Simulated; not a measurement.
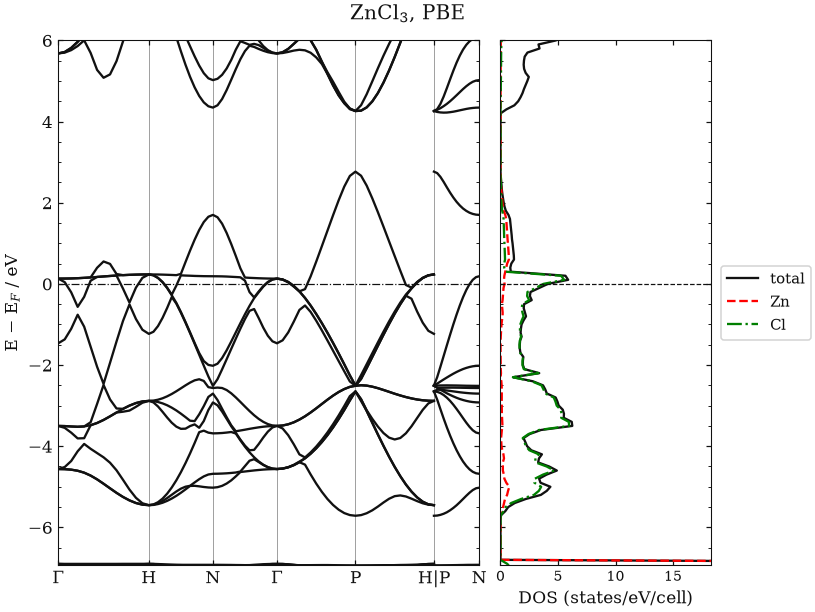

Band structure and density of states. Energies are counted from the Fermi level. The partial curves are projected on Löwdin-orthogonalised atomic shells; they sum to less than the total at higher energies, where shells without a projector contribute.

Question: What lattice type does the k path imply?

Answer: A body-centred cubic lattice: the path Γ–H–N–Γ–P–H|P–N runs through the special points of its Brillouin zone.

This input was run:

```
crystal:
  lattice:
    - [-2.8150573263, 2.8150573263, 2.8150573263]
    - [2.8150573263, -2.8150573263, 2.8150573263]
    - [2.8150573263, 2.8150573263, -2.8150573263]
  atoms:
    - { symbol: Zn, position: [0.0, 0.0, 0.0] }
    - { symbol: Cl, position: [0.0, 0.5, 0.5] }
    - { symbol: Cl, position: [0.5, 0.0, 0.5] }
    - { symbol: Cl, position: [0.5, 0.5, 0.0] }
basis:
  ecutwfc: 420
kpoints:
  mp_grid: { grid: [12, 12, 12] }
  band_path:
    path:
      - [[0.0, 0.0, 0.0], [0.5, -0.5, 0.5], [0.0, 0.0, 0.5], [0.0, 0.0, 0.0], [0.25, 0.25, 0.25], [0.5, -0.5, 0.5]]
      - [[0.25, 0.25, 0.25], [0.0, 0.0, 0.5]]
    npoints: 14
hamiltonian:
  xc: pbe
scf:
  occupations: { method: gaussian, width: 0.1 }
  n_extra_bands: 10
output:
  forces: true
  stress: true
  eigenvalues: true
  populations: true
  dos: { projected: true, de: 0.02, nscf_kmesh: { grid: [15, 15, 15] } }
  bader: true
  write_density: true
  write_potential: true
  elf: true
  volumetric_format: npy
```

Command:
```bash
dft run input.yaml --threads 1 --pin off --max-ram 2560MiB --backend cpu --events-out ev --progress --plain --runs-dir out
```

Question: Does this material conduct, going by its bands?

Answer: A metal: 3 bands cross the Fermi level along this path.

Question: Which levels at Γ lie nearest to the Fermi level?

Answer: At Γ the nearest levels lie 1.46 eV below and 0.13 eV above the Fermi level.

Question: On which lines of the path do bands cross the Fermi level?

Answer: Bands cross the Fermi level on every line of the path.

The structure is an invented one, so it need not be a known or stable phase. The electron count is odd and the run has no spin polarisation, so a magnetic state may lie lower.

The PBE single point behind this (4 atoms in its input) took 42 s of wall time on one thread of Arm Neoverse V2, with a peak memory of 0.45 GiB. The host was shared, so the time is rough. The program was a development build.
